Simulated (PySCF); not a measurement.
## Geometry relaxation of BH (charge +1)

- system: BH (borane(1)), charge +1, multiplicity 2
- method: SVWN5/def2-SVP, UKS (PySCF 2.14.0)

The atoms were displaced at random from an optimised geometry. The geometry is that of the parent species in another charge or spin state. Figures and captions count atoms from 1; the log counts them from 0 in places.

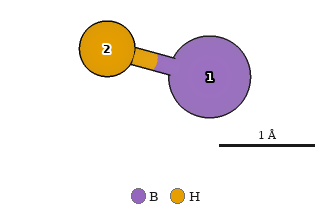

**Figure 1.** The structure as given in the input (ball-and-stick view, seen at a tilt; atoms are numbered from 1 in the order of the input). Bond lengths as drawn: B–H 1.26 Å.

### The input (calc.py)
```python
from pyscf import gto, dft, symm
from pyscf.hessian import thermo
from pyscf.geomopt.geometric_solver import kernel as optimise

mol = gto.M(
    atom='''
B     -0.081387    -0.004360    -0.025470
H      0.003029     0.065122     2.351133
''',
    basis='def2-svp',
    spin=1,
    unit='bohr',
    charge=1,
    max_memory=1860,
    verbose=3,
)

mf = dft.UKS(mol)
mf.xc = 'svwn'
mf.grids.level = 4
mf.conv_tol = 1e-10
mf = mf.newton()
converged, mol_eq = optimise(mf, maxsteps=80)
print('converged:', converged)
print(mol_eq.tostring())

mf.reset(mol_eq)
mol = mol_eq
mf.kernel()
energy = mf.e_tot
print('E = %.10f Eh' % energy)
hess = mf.Hessian().kernel()
modes = thermo.harmonic_analysis(mol, hess)
thermo.dump_normal_mode(mol, modes)
symm.geom.TOLERANCE = 1e-3  # for the symmetry number
th = thermo.thermo(mf, modes['freq_au'], 298.15, 101325)
thermo.dump_thermo(mol, th)
```

Run on 1 thread of Arm Neoverse V2, 24 GiB of memory available, shared host.

Launched with:
```bash
OMP_NUM_THREADS=1 python calc.py
```

### What the program printed
```
#|     Arguments passed to driver run_optimizer():      |#
customengine              <pyscf.geomopt.geometric_solver.PySCFEngine object>
maxiter                   80
----------------------------------------------------------
Custom engine selected.
Bonds will be generated from interatomic distances less than 1.20 times sum of covalent radii
6 internal coordinates being used (instead of 6 Cartesians)
Internal coordinate system (atoms numbered from 1):
Distance 1-2
Translation-X 1-2
Translation-Y 1-2
Translation-Z 1-2
Rotation-A 1-2
Rotation-B 1-2
Rotation-C 1-2
<class 'geometric.internal.Distance'> : 1
<class 'geometric.internal.TranslationX'> : 1
<class 'geometric.internal.TranslationY'> : 1
<class 'geometric.internal.TranslationZ'> : 1
<class 'geometric.internal.RotationA'> : 1
<class 'geometric.internal.RotationB'> : 1
<class 'geometric.internal.RotationC'> : 1
> ===== Optimization Info: ====
> Job type: Energy minimization
> Maximum number of optimization cycles: 80
> Initial / maximum trust radius (Angstrom): 0.100 / 0.300
> Convergence Criteria:
> Will converge when all 5 criteria are reached:
>  |Delta-E| < 1.00e-06
>  RMS-Grad  < 3.00e-04
>  Max-Grad  < 4.50e-04
>  RMS-Disp  < 1.20e-03
>  Max-Disp  < 1.80e-03
> === End Optimization Info ===

Geometry optimization cycle 1
Cartesian coordinates (Angstrom)
 Atom        New coordinates             dX        dY        dZ
   B  -0.043068  -0.002307  -0.013478    0.000000  0.000000  0.000000
   H   0.001603   0.034461   1.244166    0.000000  0.000000  0.000000

WARN: HOMO -0.210836377065564 >= LUMO -0.210836377065564

converged SCF energy = -24.5904640585745  <S^2> = 0.75062911  2S+1 = 2.000629
--------------- SecondOrderUKS_Scanner gradients ---------------
         x                y                z
0 B    -0.0001806845    -0.0001487173    -0.0050872687
1 H     0.0001807099     0.0001487439     0.0050872558
----------------------------------------------
cycle 1: E = -24.5904640586  dE = -24.5905  norm(grad) = 0.00720208
Step    0 : Gradient = 5.093e-03/5.093e-03 (rms/max) Energy = -24.5904640586
Hessian Eigenvalues: 5.00000e-02 5.00000e-02 5.00000e-02 ... 5.00000e-02 5.00000e-02 2.08167e-01

Geometry optimization cycle 2
Cartesian coordinates (Angstrom)
 Atom        New coordinates             dX        dY        dZ
   B  -0.042839  -0.002118  -0.007012    0.000229  0.000189  0.006466
   H   0.001373   0.034272   1.237700   -0.000230 -0.000189 -0.006466
converged SCF energy = -24.5905300062272  <S^2> = 0.75057979  2S+1 = 2.0005797
--------------- SecondOrderUKS_Scanner gradients ---------------
         x                y                z
0 B    -0.0000086330    -0.0000071038    -0.0002434003
1 H     0.0000086585     0.0000071301     0.0002433961
----------------------------------------------
cycle 2: E = -24.5905300062  dE = -6.59477e-05  norm(grad) = 0.000344581
Step    1 : Displace = 6.473e-03/6.473e-03 (rms/max) Trust = 1.000e-01 (=) Grad = 2.437e-04/2.437e-04 (rms/max) E (change) = -24.5905300062 (-6.595e-05) Quality = 1.059
Hessian Eigenvalues: 5.00000e-02 5.00000e-02 5.00000e-02 ... 5.00000e-02 5.00000e-02 1.98208e-01

Geometry optimization cycle 3
Cartesian coordinates (Angstrom)
 Atom        New coordinates             dX        dY        dZ
   B  -0.042827  -0.002109  -0.006687    0.000011  0.000009  0.000325
   H   0.001361   0.034262   1.237375   -0.000012 -0.000010 -0.000325
converged SCF energy = -24.5905301506602  <S^2> = 0.75057753  2S+1 = 2.0005774
--------------- SecondOrderUKS_Scanner gradients ---------------
         x                y                z
0 B     0.0000003295     0.0000002731     0.0000089272
1 H    -0.0000003040    -0.0000002469    -0.0000089308
----------------------------------------------
cycle 3: E = -24.5905301507  dE = -1.44433e-07  norm(grad) = 1.26408e-05
```

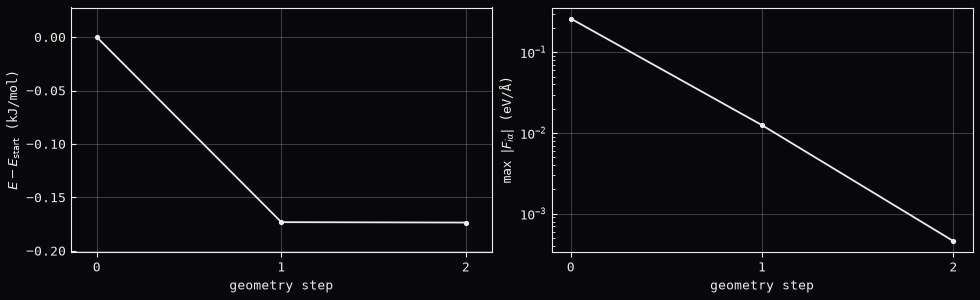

**Figure 2.** Progress of the relaxation, step by step (steps are counted from 0). The largest moves after the best rigid fit, 0.007 Å, are those of B1 and H2. By element the largest moves are B 0.007 Å, H 0.007 Å. Distances before and after: B1–H2 1.259 → 1.245 Å. The energy falls by 0.17 kJ/mol in 2 geometry steps. Largest force component: 0.26 eV/Å at the start, 0.00046 eV/Å at the end. (Atoms are counted from 1 in the order of the input.)

```
Step    2 : Displace = 3.253e-04/3.253e-04 (rms/max) Trust = 1.414e-01 (+) Grad = 8.938e-06/8.939e-06 (rms/max) E (change) = -24.5905301507 (-1.444e-07) Quality = 0.964
Hessian Eigenvalues: 5.00000e-02 5.00000e-02 5.00000e-02 ... 5.00000e-02 5.00000e-02 1.98208e-01
Converged! =D

converged: True
B          -0.04282748       -0.00210922       -0.00668695
H           0.00136111        0.03426194        1.23737518

WARN: HOMO -0.211070524801181 >= LUMO -0.211070524801181

converged SCF energy = -24.5905301506668  <S^2> = 0.75057738  2S+1 = 2.0005773
E = -24.5905301507 Eh
Mode                                 0
Irrep
Freq [cm^-1]                     2428.0806
Reduced mass [au]                   1.0925
Force const [Dyne/A]                3.7949
Char temp [K]                    3493.4674
Normal mode                   x     y     z
       0   B                 0.00  0.00  0.09
       1   H                -0.03 -0.03 -0.95
temperature 298.1500 [K]
pressure 101325.00 [Pa]
Rotational constants [GHz] inf 353.40498 353.40498
Symmetry number 1
Zero-point energy (ZPE) 0.00553 [Eh]   14523.147 [J/mol]
                           tot       elec      trans        rot        vib
Entropy [J/mol/K]       177.460      5.763    139.546     32.149      0.001
Cv [J/mol/K]             20.795      0.000     12.472      8.314      0.009
Cp [J/mol/K]             29.110      0.000     20.786      8.314      0.009
Internal energy [J/mol]                      3718.434   2478.956  14523.384
Internal energy [Eh]   -24.58264  -24.59053
Enthalpy [J/mol]                             6197.391   2478.956  14523.384
Enthalpy [Eh]          -24.58169
Gibbs free energy [J/mol]                  -35408.310  -7106.408  14523.127
Gibbs free energy [Eh] -24.60185
```

### Trajectory as extended XYZ (Å, eV, eV/Å), 3 frames, from step=0 to step=2
```
2
Properties=species:S:1:pos:R:3:forces:R:3 step=0 energy=-669.14062
B    -0.0431   -0.0023   -0.0135    0.0093   0.0076   0.2616
H     0.0016    0.0345    1.2442   -0.0093  -0.0076  -0.2616
2
Properties=species:S:1:pos:R:3:forces:R:3 step=1 energy=-669.14241
B    -0.0428   -0.0021   -0.0070    0.0004   0.0004   0.0125
H     0.0014    0.0343    1.2377   -0.0004  -0.0004  -0.0125
2
Properties=species:S:1:pos:R:3:forces:R:3 step=2 energy=-669.14241
B    -0.0428   -0.0021   -0.0067    0.0000   0.0000  -0.0005
H     0.0014    0.0343    1.2374    0.0000   0.0000   0.0005
```

### Key numbers

```tsv
quantity	value
outcome	converged
total energy	−24.590530 hartree
basis functions	19
⟨S²⟩	0.751
zero-point energy	0.005532 hartree
wavenumbers, lowest and highest	2428 cm⁻¹
wall time	3.9 s
peak memory	0.28 GiB
```

The record of the run, not the program, notes: dipole of an ion depends on the origin.
